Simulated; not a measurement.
# Al, 32 atoms: molecular dynamics on a GPU

Wanted: a short trajectory of Al in a cell of 32 atoms; the run's time is noted too.

All numbers below are computed with an electronic-structure code early development (run time, molecular dynamics, PBE, PAW).

## 1. Starting point

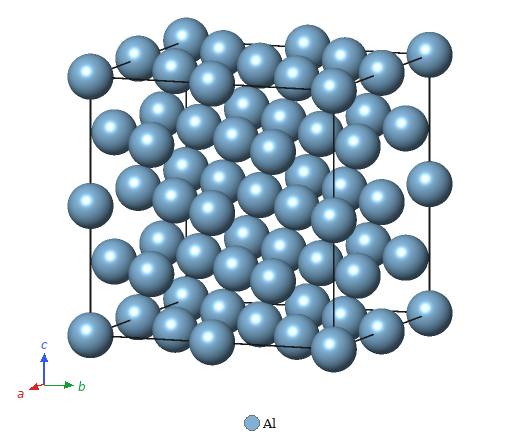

The cell, seen slightly off an axis (aluminium light blue).

It holds 32 Al; a = 8.100 Å, b = 8.100 Å, c = 8.100 Å, α = 90.00°, β = 90.00°, γ = 90.00°; 16.61 Å³ an atom; space group Fm-3m.

## 2. The calculation

File input.yaml:

```yaml
crystal:
  lattice:
    - [8.1, 0, 0]
    - [0, 8.1, 0]
    - [0, 0, 8.1]
  atoms:
    - { symbol: Al, position: [0.0, 0.0, 0.0] }
    - { symbol: Al, position: [0.0, 0.25, 0.25] }
    - { symbol: Al, position: [0.25, 0.0, 0.25] }
    - { symbol: Al, position: [0.25, 0.25, 0.0] }
    - { symbol: Al, position: [0.0, 0.0, 0.5] }
    - { symbol: Al, position: [0.0, 0.25, 0.75] }
    - { symbol: Al, position: [0.25, 0.0, 0.75] }
    - { symbol: Al, position: [0.25, 0.25, 0.5] }
    - { symbol: Al, position: [0.0, 0.5, 0.0] }
    - { symbol: Al, position: [0.0, 0.75, 0.25] }
    - { symbol: Al, position: [0.25, 0.5, 0.25] }
    - { symbol: Al, position: [0.25, 0.75, 0.0] }
    - { symbol: Al, position: [0.0, 0.5, 0.5] }
    - { symbol: Al, position: [0.0, 0.75, 0.75] }
    - { symbol: Al, position: [0.25, 0.5, 0.75] }
    - { symbol: Al, position: [0.25, 0.75, 0.5] }
    - { symbol: Al, position: [0.5, 0.0, 0.0] }
    - { symbol: Al, position: [0.5, 0.25, 0.25] }
    - { symbol: Al, position: [0.75, 0.0, 0.25] }
    - { symbol: Al, position: [0.75, 0.25, 0.0] }
    - { symbol: Al, position: [0.5, 0.0, 0.5] }
    - { symbol: Al, position: [0.5, 0.25, 0.75] }
    - { symbol: Al, position: [0.75, 0.0, 0.75] }
    - { symbol: Al, position: [0.75, 0.25, 0.5] }
    - { symbol: Al, position: [0.5, 0.5, 0.0] }
    - { symbol: Al, position: [0.5, 0.75, 0.25] }
    - { symbol: Al, position: [0.75, 0.5, 0.25] }
    - { symbol: Al, position: [0.75, 0.75, 0.0] }
    - { symbol: Al, position: [0.5, 0.5, 0.5] }
    - { symbol: Al, position: [0.5, 0.75, 0.75] }
    - { symbol: Al, position: [0.75, 0.5, 0.75] }
    - { symbol: Al, position: [0.75, 0.75, 0.5] }
kpoints:
  mp_grid: { grid: [2, 2, 2] }
hamiltonian:
  xc: pbe
  pseudopotentials: { kind: paw, source: jth }
magnetization:
  spin_polarized: false
scf:
  occupations: { method: fermi_dirac, width: "0.1 eV" }
output:
  forces: true
  stress: false
md:
  ensemble: nvt_langevin
  temperature: 600
  timestep: 2.0
  n_steps: 12
  seed: 7
  initial_velocities: maxwell_boltzmann
```

Started as:

```console
> dft run input --backend cuda --devices 1 --threads 11 --events-out ev
```

The file ev holds the program's event stream: a line an event, wall_s in seconds from launch. Shown abridged and rounded, without the events on hardware, phases and memory, routine notices, empty fields, tables of k points and occupations, and bookkeeping fields. Long arrays show their count and first entries.

ev:

```text
{"event":"deck_notice","wall_s":0.015,"data":{"kind":"symmetry_auto_disabled","severity":"warning","detail":"md: disabling space-group detection — thermal motion breaks the input geometry's symmetry, so the full k-mesh is solved, and no spatial operation symmetrises the density"}}
[... left out: 1 deck_notice ...]
{"event":"step_started","wall_s":0.015,"data":{"kind":"md"}}
{"event":"scf_started","wall_s":0.272,"data":{"index":0,"role":"production"}}
{"event":"setup","wall_s":0.318,"data":{"n_atoms":32,"n_el":96.0,"n_k":8,"n_k_mesh":8,"folded_by_time_reversal":false,"n_antiunitary_ops":0,"initial_density":"atomic_superposition","n_pw_gamma":16375,"n_alloc":8,"k_batch":1,"species":[{"symbol":"Al","nonlocal_form":{"tabulated_projectors":{"radial_projectors":[{"l":0,"count":2},{"l":1,"count":2}]}}}],"paw_one_centre_angular_grids":[{"symbol":"Al","lebedev_points":302}],"projector_cells":{"n_cells":8,"n_pools":1,"resident_cells":8,"residency":"resident"},"max_iter":100,"dr2_threshold_ev":3.2e-08,"energy_gate_ev":0.0001,"density_gate_e_per_ang3":0.0001,"memory":{"phase":"scf loop","residency_gib":1.941899,"carriers":[{"label":"plane-wave basis","size_gib":0.01698,"class":"derived"},{"label":"ion tables","size_gib":0.08548,"class":"derived"},{"label":"hartree kernel","size_gib":0.001953,"class":"deriv [...]
{"event":"scf_iter","wall_s":0.876,"data":{"iter":1,"output_side_evaluated":false,"harris_foulkes_ev":-17198.819473,"e_count_term_ev":0.0,"delta":0.0216,"dr2_ev":2.379874,"dr2_onsite_ev":0.345443,"dr2_onsite_gated":true,"dr2_pauli_tau_gated":false,"ethr_ev":0.002582,"mixer_reset":false,"diag":{"n_sweeps_mean":3.625,"n_hpsi":4792,"n_hpsi_hi":4792,"max_res_ev":0.263039,"ethr_eff_ev":0.002582,"notcnv":0,"deferred":0,"dependent":0,"truncated":0,"double_width_solves":0,"n_k_pools":1,"n_density_pools":1,"spin_down_copied":false},"msr1":{"sigma":0.5,"beta_p":1.0},"discarded_pass":{"ethr_ev":0.1,"density_residual_energy_ev":2.478273}}}
{"event":"scf_iter","wall_s":0.990,"data":{"iter":2,"output_side_evaluated":false,"harris_foulkes_ev":-17198.572438,"e_count_term_ev":0.0,"abs_delta_harris_foulkes_plus_count_term_ev":0.247036,"delta":0.01382,"dr2_ev":1.007024,"dr2_onsite_ev":0.08463,"dr2_onsite_gated":true,"dr2_pauli_tau_gated":false,"band_drift_ev":0.01874,"ethr_ev":0.002479,"mixer_reset":false,"diag":{"n_sweeps_mean":2.0,"n_hpsi":1151,"n_hpsi_hi":1151,"max_res_ev":0.140693,"ethr_eff_ev":0.002479,"notcnv":0,"deferred":0,"dependent":0,"truncated":0,"double_width_solves":0,"n_k_pools":1,"n_density_pools":1,"spin_down_copied":false},"realised_step":{"norm":9622.849106,"residual_ratio":0.632898},"msr1":{"solve":{"alpha":1.031892,"effective_rank":1.0,"pred_reduction":0.236924,"tr_active":false,"ritz":{"n_memories":1,"values":[{"re":1.030726,"im":0.0,"residual":0.03466,"roundoff_amplif [...]
{"event":"scf_iter","wall_s":1.237,"data":{"iter":3,"output_side_evaluated":false,"harris_foulkes_ev":-17198.318898,"e_count_term_ev":0.0,"abs_delta_harris_foulkes_plus_count_term_ev":0.25354,"delta":0.0009973,"dr2_ev":0.004408,"dr2_onsite_ev":0.002697,"dr2_onsite_gated":true,"dr2_pauli_tau_gated":false,"band_drift_ev":0.02437,"ethr_ev":4.58e-06,"mixer_reset":false,"diag":{"n_sweeps_mean":4.0,"n_hpsi":2432,"n_hpsi_hi":2432,"max_res_ev":0.17751,"ethr_eff_ev":4.58e-06,"notcnv":0,"deferred":1,"dependent":0,"truncated":0,"double_width_solves":0,"n_k_pools":1,"n_density_pools":1,"spin_down_copied":false},"realised_step":{"norm":15579.939857,"residual_ratio":0.08068},"period2_ratio":1.869478,"msr1":{"solve":{"alpha":1.041517,"effective_rank":0.981042,"pred_reduction":0.235184,"tr_active":false,"ritz":{"n_memories":2,"values":[{"re":0.992522,"im":0.0,"res [...]
[... 13 lines left out ...]
[... left out: 9 density_extrapolation, 9 scf_started, 9 setup, 47 scf_iter, 9 scf_done, 8 md_step ...]
{"event":"md_step","wall_s":21.211,"data":{"step":11,"time_fs":22.0,"lagrangian_ev":-17196.853504,"lagrangian_sigma0_ev":-17196.574657,"e_kin_ev":1.328595,"temperature_k":321.202159,"n_scf":5,"n_hpsi":9848,"n_hpsi_bands":0,"positions_ang":[[0.06778,0.04124,-0.01917],[0.009874,2.022335,2.11536],[2.080675,-0.0477,2.040809],[2.122012,1.918713,0.125004],[0.07691,0.07539,3.92809],[-0.01736,2.059809,6.15746],[1.976675,0.0843,6.227254],[1.975076,2.21367,3.939016],[-0.04414,3.998908,0.08743],[-0.125419,6.238795,1.935273],[2.026012,4.120684,2.144832],[1.896673,6.050135,-0.04233],[0.0304,3.956038,4.099988],[-0.01368,6.121229,6.197371],[2.104807,3.933721,6.020712],[2.082149,6.122125,4.098128],[3.990863,0.08918,0.03967],[4.116301,1.937733,2.124334],[6.232235,0.159829,1.983243],[6.170777,1.914958,-0.04748],[4.074597,0.06558,3.98866],[4.030397,2.013998,6.232451] [...]
{"event":"density_extrapolation","wall_s":21.227,"data":{"scheme":"transplant","delta_rho_rms_e_ang3":0.02122,"sad_shift_rms_e_ang3":0.001316,"n_densities":4,"n_orbital_sets":3}}
{"event":"scf_started","wall_s":21.251,"data":{"index":12,"role":"production"}}
[... left out: 1 setup, 6 scf_iter ...]
{"event":"scf_done","wall_s":22.982,"data":{"n_iterations":6,"n_hpsi":12681,"n_hpsi_bands":0,"free_energy_ev":-17196.694059,"lagrangian_ev":-17196.694059,"components":{"e_band":329.736899,"e_kinetic":723.046482,"e_local":130.623749,"e_nonlocal":497.07554,"e_hartree":12.277779,"e_xc":-932.820089,"e_vxc":-960.881369,"e_exx":0.0,"e_hubbard":0.0,"e_vhub":0.0,"e_paw":-15292.247603,"e_vpaw":-84.683435,"e_augmentation_tail":0.0002023,"e_vtau":0.0,"e_constraint_dc":0.0,"e_ewald":-2334.09742,"e_disp":0.0,"e_smearing":-0.552699,"e_veff_alias":0.0,"e_penalty":0.0},"n_electrons":96.0,"fermi_energy_ev":7.556302,"magnetization_mub":0.0,"absolute_magnetization_mub":0.0,"n_hpsi_outside_levels":146,"missing_band_search":"none_missing","greatest_one_centre_occupation":{"electrons":0.205996,"limit":2.0,"site":7,"element":"Al","l":0},"post_processed":false,"stopped_at [...]
{"event":"md_step","wall_s":22.989,"data":{"step":12,"time_fs":24.0,"lagrangian_ev":-17196.694059,"lagrangian_sigma0_ev":-17196.417709,"e_kin_ev":1.142355,"temperature_k":276.176547,"n_scf":6,"n_hpsi":12681,"n_hpsi_bands":0,"positions_ang":[[0.07236,0.04491,-0.01728],[0.01505,2.025616,2.122295],[2.085517,-0.049,2.043256],[2.125316,1.914146,0.13907],[0.08989,0.08103,3.922414],[-0.02027,2.063646,6.163487],[1.967922,0.08923,6.232702],[1.975069,2.224892,3.941718],[-0.04324,4.000497,0.09723],[-0.130119,6.242533,1.933726],[2.027889,4.125549,2.145021],[1.888773,6.044492,-0.03661],[0.02484,3.944735,4.104549],[-0.01455,6.12421,6.209647],[2.111795,3.924691,6.020106],[2.085123,6.12327,4.097865],[3.990768,0.09359,0.04681],[4.119872,1.92801,2.134046],[6.243906,0.170225,1.978584],[6.177452,1.913892,-0.04884],[4.078943,0.07179,3.981173],[4.030884,2.008729,6.24086 [...]
{"event":"nscf","wall_s":23.026,"data":{"n_k":8,"n_bands":80,"n_guard_bands":0,"n_alloc":8,"k_batch":1}}
{"event":"finished","wall_s":23.772,"data":{"n_pw":16375,"n_kpoints":8,"n_symmetry_ops":1,"n_electrons":96.0,"fermi_energy_ev":7.556302,"magnetization_mub":0.0,"absolute_magnetization_mub":0.0,"n_hpsi_outside_levels":146,"missing_band_search":"none_missing","greatest_one_centre_occupation":{"electrons":0.205996,"limit":2.0,"site":7,"element":"Al","l":0},"n_iterations":6,"n_hpsi":17271,"n_hpsi_bands":4590,"eigensolver":"davidson","preconditioner":"Kerker","mixing_algorithm":"MSR1","scf_correction_max_component_ev_ang":0.0001522,"dielectric_reading":{"verdict":"not_negative","readings":[{"re":2.984081,"abs_im":0.0,"n_memories":1},{"re":1.42819,"abs_im":0.0,"n_memories":2},{"re":1.313822,"abs_im":0.0,"n_memories":3},{"re":1.108308,"abs_im":0.0,"n_memories":4}],"read_at":"this_close"},"following":{"outcome":"not_followed","why":"no_negative_reading"}," [...]
{"event":"device_alloc_peak","wall_s":23.800,"data":{"alloc_peak_gib":[8.340816]}}
{"event":"step_finished","wall_s":23.800,"data":{"kind":"md"}}
```

Wall time 25 s (1 × NVIDIA GB300 Max-Q with 11 threads of Arm Neoverse V2 (Grace), shared host); peak host memory 1.7 GiB. Peak allocation on the GPU: 8.3 GiB.

## 3. Read from the stream

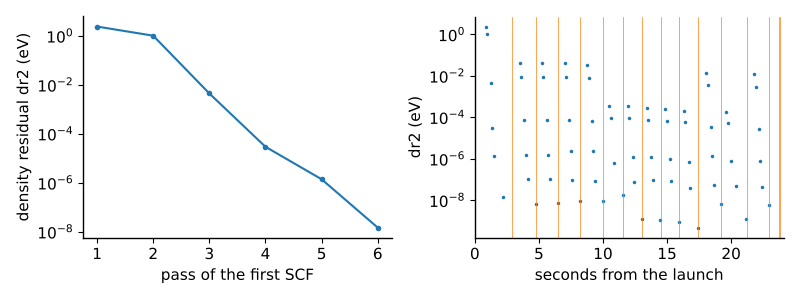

Density residual in the first SCF (left) and of all passes against time (right; orange lines mark finished steps).

The clock, by part of the run:

| stage | seconds | share (%) |
| --- | --- | --- |
| start-up | 0.27 | 1 |
| first SCF | 1.9 | 8 |
| all after it | 22 | 91 |

Steps of the run:

| time (fs) | T (K) | potential (meV/atom) | SCF passes |
| --- | --- | --- | --- |
| 0.0 | 581 | 0.0 | 6 |
| 2.0 | 576 | 0.5 | 6 |
| 4.0 | 597 | 2.0 | 6 |
| 6.0 | 567 | 4.3 | 6 |
| 8.0 | 579 | 7.7 | 6 |
| 10.0 | 549 | 11.9 | 4 |
| 12.0 | 532 | 16.8 | 5 |
| 14.0 | 510 | 22.4 | 5 |
| 16.0 | 456 | 28.4 | 5 |
| 18.0 | 383 | 34.3 | 5 |
| 20.0 | 347 | 40.0 | 6 |
| 22.0 | 321 | 45.6 | 5 |
| 24.0 | 276 | 50.6 | 6 |

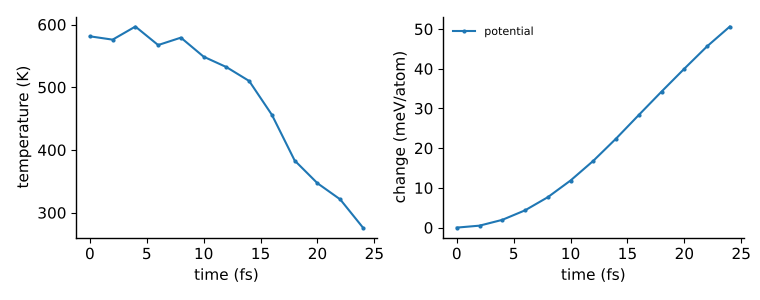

Temperature and energies against time.

## 4. Results

```
                      quantity                                                                                  value
time per pass of the first SCF                                                                                 0.32 s
                   free energy                                                     -17196.6941 eV (-537.3967 eV/atom)
          electrons solved for                                                                                     96
             SCF passes in all                                                                                     71
                 largest force                                                                             1.572 eV/Å
                         steps                                                                          12 of 2.00 fs
   temperature, first and last                                                                             581, 276 K
          time a step (median)                                                                                  1.7 s
                     wall time  25 s (1 × NVIDIA GB300 Max-Q with 11 threads of Arm Neoverse V2 (Grace), shared host)
```

Of the time up to the last event, 91 % went to the work after the first SCF. At 1.7 s a step, one picosecond costs about 14 min on this hardware. 24 fs are too few for averages.
